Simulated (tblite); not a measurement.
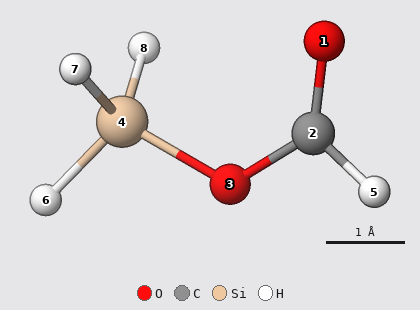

*The starting structure (ball-and-stick view, seen at a tilt; atoms are numbered from 1 in the order of the input).*

Bond lengths as drawn: C–H 1.11 Å, C–O 1.21 to 1.34 Å, H–Si 1.47 to 1.49 Å and O–Si 1.67 Å.

Geometry relaxation, with input and output: CH$_{4}$O$_{2}$Si

The run: geometry relaxation of CH$_{4}$O$_{2}$Si, SMILES O=CO[SiH3]. Method and program: GFN2-xTB geometry optimisation, gas phase (tblite 0.8.0).

**Output**
```
step      E/eV     max force
  0    -383.32623    2.116
  1    -383.37968    2.016
  2    -383.41557    0.782
  3    -383.42737    0.378
  4    -383.43986    0.321
  5    -383.44578    0.285
  6    -383.46078    0.418
  7    -383.46983    0.364
  8    -383.47482    0.172
  9    -383.47661    0.123
 10    -383.47784    0.124
 11    -383.47921    0.121
 12    -383.47991    0.091
 13    -383.48024    0.059
 14    -383.48055    0.054
 15    -383.48098    0.066
 16    -383.48133    0.057
 17    -383.48146    0.025
 18    -383.48148    0.006
 19    -383.48149    0.004
 20    -383.48149    0.003
 21    -383.48149    0.003
```

**Trajectory as extended XYZ (Å, eV, eV/Å), 12 frames, from step=0 to step=21**
```
8
Properties=species:S:1:pos:R:3:forces:R:3 step=0 energy=-383.32623
O     1.4499    1.3893    0.1910   -0.3880  -2.0780  -0.0950
C     1.4852    0.1774    0.2089   -0.1680   0.5710   0.1530
O     0.4775   -0.7003    0.0829    0.5130   1.2450  -0.0190
Si   -1.0946   -0.1999   -0.1707   -1.0440   0.0760   0.0600
H     2.4213   -0.3972    0.3747   -0.1070   0.1790  -0.0760
H    -1.9596   -1.4122   -0.2744    0.7010   0.2940   0.0850
H    -1.5696    0.5947    0.9897    0.3050  -0.1960  -0.3210
H    -1.2011    0.5577   -1.4266    0.1890  -0.0910   0.2130
8
Properties=species:S:1:pos:R:3:forces:R:3 step=1 energy=-383.37968
O     1.4444    1.3596    0.1897   -0.3890   1.1770  -0.1180
C     1.4828    0.1855    0.2111    0.2130  -1.9960   0.1850
O     0.4848   -0.6825    0.0826   -0.2480   0.6910  -0.0940
Si   -1.1095   -0.1988   -0.1698   -0.4080   0.0700   0.0360
H     2.4198   -0.3947    0.3736   -0.0610   0.0930  -0.0520
H    -1.9496   -1.4080   -0.2732    0.5430   0.0990   0.0700
H    -1.5652    0.5919    0.9852    0.2070  -0.0890  -0.1680
H    -1.1984    0.5564   -1.4236    0.1430  -0.0450   0.1410
8
Properties=species:S:1:pos:R:3:forces:R:3 step=3 energy=-383.42737
O     1.4326    1.3563    0.1864   -0.0760  -0.1330  -0.0170
C     1.4862    0.1636    0.2163   -0.1800   0.1460  -0.0050
O     0.4746   -0.6614    0.0791   -0.3710  -0.0240  -0.0580
Si   -1.1254   -0.1940   -0.1691    0.0020   0.1880  -0.0420
H     2.4207   -0.3932    0.3722    0.1360  -0.1210   0.0130
H    -1.9292   -1.4055   -0.2706    0.3400  -0.1580   0.0490
H    -1.5575    0.5889    0.9795    0.0710   0.0660   0.0550
H    -1.1930    0.5547   -1.4184    0.0790   0.0370   0.0050
8
Properties=species:S:1:pos:R:3:forces:R:3 step=5 energy=-383.44578
O     1.4214    1.3487    0.1837    0.0240  -0.0200   0.0220
C     1.4771    0.1571    0.2186   -0.1810  -0.0380  -0.0730
O     0.4482   -0.6527    0.0742    0.2270  -0.1250   0.0570
Si   -1.1349   -0.1794   -0.1714   -0.0340   0.0610  -0.0110
H     2.4262   -0.3994    0.3719   -0.2450  -0.0220  -0.0240
H    -1.8947   -1.4153   -0.2658    0.2280  -0.1670   0.0330
H    -1.5492    0.5929    0.9813   -0.0290   0.1600   0.1500
H    -1.1850    0.5576   -1.4169    0.0110   0.1510  -0.1550
8
Properties=species:S:1:pos:R:3:forces:R:3 step=7 energy=-383.46983
O     1.4056    1.3372    0.1816   -0.0310   0.0710   0.0110
C     1.4512    0.1453    0.2152    0.1170  -0.1110  -0.0280
O     0.4236   -0.6573    0.0716    0.2490  -0.0830   0.0550
Si   -1.1511   -0.1508   -0.1754    0.0400  -0.1260   0.0700
H     2.4068   -0.4117    0.3686   -0.3620   0.0130  -0.0400
H    -1.8159   -1.4482   -0.2546    0.0980   0.0430   0.0120
H    -1.5395    0.6164    0.9993   -0.0520   0.0790  -0.0290
H    -1.1717    0.5786   -1.4309   -0.0590   0.1140  -0.0520
8
Properties=species:S:1:pos:R:3:forces:R:3 step=9 energy=-383.47661
O     1.4015    1.3362    0.1819   -0.0590   0.0080  -0.0100
C     1.4477    0.1434    0.2123    0.0050   0.0280   0.0030
O     0.4278   -0.6651    0.0735   -0.0120  -0.0010  -0.0030
Si   -1.1497   -0.1491   -0.1740    0.1020  -0.0200   0.0170
H     2.3879   -0.4158    0.3665   -0.0200  -0.0700  -0.0030
H    -1.7940   -1.4551   -0.2515    0.0470   0.0400   0.0070
H    -1.5402    0.6261    1.0025   -0.0140   0.0050  -0.1220
H    -1.1719    0.5887   -1.4358   -0.0480   0.0090   0.1110
8
Properties=species:S:1:pos:R:3:forces:R:3 step=11 energy=-383.47921
O     1.3960    1.3370    0.1814   -0.0240  -0.0300  -0.0100
C     1.4473    0.1444    0.2115   -0.0470   0.0360   0.0120
O     0.4311   -0.6682    0.0744   -0.0370  -0.0040  -0.0110
Si   -1.1415   -0.1510   -0.1720    0.0100   0.0310  -0.0270
H     2.3790   -0.4221    0.3654    0.1150  -0.0350   0.0110
H    -1.7844   -1.4538   -0.2501    0.0170  -0.0190   0.0040
H    -1.5422    0.6300    0.9939   -0.0080   0.0180  -0.0660
H    -1.1763    0.5932   -1.4290   -0.0260   0.0040   0.0880
8
Properties=species:S:1:pos:R:3:forces:R:3 step=13 energy=-383.48024
O     1.3911    1.3358    0.1805    0.0070  -0.0200   0.0000
C     1.4453    0.1437    0.2119    0.0110  -0.0250   0.0070
O     0.4297   -0.6691    0.0741    0.0120  -0.0240   0.0000
Si   -1.1391   -0.1499   -0.1722   -0.0310  -0.0130  -0.0070
H     2.3789   -0.4263    0.3651    0.0480   0.0340   0.0040
H    -1.7750   -1.4552   -0.2487   -0.0060  -0.0310   0.0000
H    -1.5429    0.6338    0.9872   -0.0200   0.0400  -0.0100
H    -1.1790    0.5966   -1.4223   -0.0210   0.0390   0.0050
8
Properties=species:S:1:pos:R:3:forces:R:3 step=15 energy=-383.48098
O     1.3886    1.3330    0.1799    0.0150  -0.0060   0.0080
C     1.4451    0.1411    0.2129    0.0440  -0.0490  -0.0070
O     0.4293   -0.6717    0.0738    0.0250  -0.0130   0.0080
Si   -1.1401   -0.1502   -0.1730   -0.0010  -0.0350   0.0250
H     2.3838   -0.4259    0.3655   -0.0350   0.0530  -0.0020
H    -1.7697   -1.4590   -0.2479   -0.0130  -0.0190  -0.0020
H    -1.5451    0.6397    0.9816   -0.0190   0.0280   0.0040
H    -1.1827    0.6023   -1.4173   -0.0160   0.0420  -0.0340
8
Properties=species:S:1:pos:R:3:forces:R:3 step=17 energy=-383.48146
O     1.3882    1.3305    0.1800    0.0080  -0.0010   0.0060
C     1.4468    0.1386    0.2130    0.0100  -0.0120  -0.0100
O     0.4314   -0.6752    0.0742    0.0010   0.0040   0.0040
Si   -1.1397   -0.1527   -0.1725    0.0110  -0.0040   0.0100
H     2.3871   -0.4230    0.3659   -0.0210   0.0130   0.0000
H    -1.7691   -1.4623   -0.2476   -0.0020  -0.0020   0.0000
H    -1.5485    0.6453    0.9767   -0.0030  -0.0010  -0.0010
H    -1.1871    0.6083   -1.4142   -0.0030   0.0040  -0.0080
8
Properties=species:S:1:pos:R:3:forces:R:3 step=19 energy=-383.48149
O     1.3888    1.3305    0.1803    0.0040   0.0000   0.0020
C     1.4471    0.1386    0.2126   -0.0010   0.0000  -0.0030
O     0.4317   -0.6752    0.0744   -0.0020   0.0010   0.0010
Si   -1.1393   -0.1530   -0.1723    0.0000   0.0010  -0.0010
H     2.3866   -0.4226    0.3659    0.0010   0.0000   0.0010
H    -1.7699   -1.4621   -0.2477    0.0020   0.0000   0.0010
H    -1.5487    0.6450    0.9768   -0.0020  -0.0010  -0.0020
H    -1.1872    0.6081   -1.4146   -0.0020  -0.0020   0.0010
8
Properties=species:S:1:pos:R:3:forces:R:3 step=21 energy=-383.48149
O     1.3891    1.3305    0.1804    0.0020   0.0010   0.0000
C     1.4470    0.1386    0.2124    0.0010   0.0010   0.0020
O     0.4316   -0.6750    0.0744    0.0010   0.0010  -0.0010
Si   -1.1392   -0.1529   -0.1723   -0.0030   0.0000  -0.0010
H     2.3865   -0.4226    0.3659    0.0010  -0.0020  -0.0010
H    -1.7698   -1.4621   -0.2477    0.0010   0.0000   0.0010
H    -1.5488    0.6449    0.9768   -0.0020   0.0000   0.0000
H    -1.1873    0.6080   -1.4145   -0.0020   0.0000   0.0000
```

This output came from the following input.

**Input file**
```
{"job": {"xc": "GFN2-xTB", "basis": "xTB", "kind": "relax"}, "charge": 0, "multiplicity": 1}
O      1.449900     1.389300     0.191000
C      1.485200     0.177400     0.208900
O      0.477500    -0.700300     0.082900
Si    -1.094600    -0.199900    -0.170700
H      2.421300    -0.397200     0.374700
H     -1.959600    -1.412200    -0.274400
H     -1.569600     0.594700     0.989700
H     -1.201100     0.557700    -1.426600
```

The first line tells a small driver script what to run in tblite; the rest is the geometry in Å.

Run as:
```bash
OMP_NUM_THREADS=1 python <driver script> task.json out
```

**Key numbers**

| quantity | value |
| --- | --- |
| outcome | converged |
| total energy | −383.4815 eV |
| hardware | 1 CPU thread, shared host |
| peak memory | 0.18 GiB |

Run time: the GFN2-xTB geometry optimisation behind this (8 atoms in its input) needed 0.12 s of wall time on one thread of Intel Xeon Platinum 8259CL. The machine was shared with other jobs, which can slow a run.
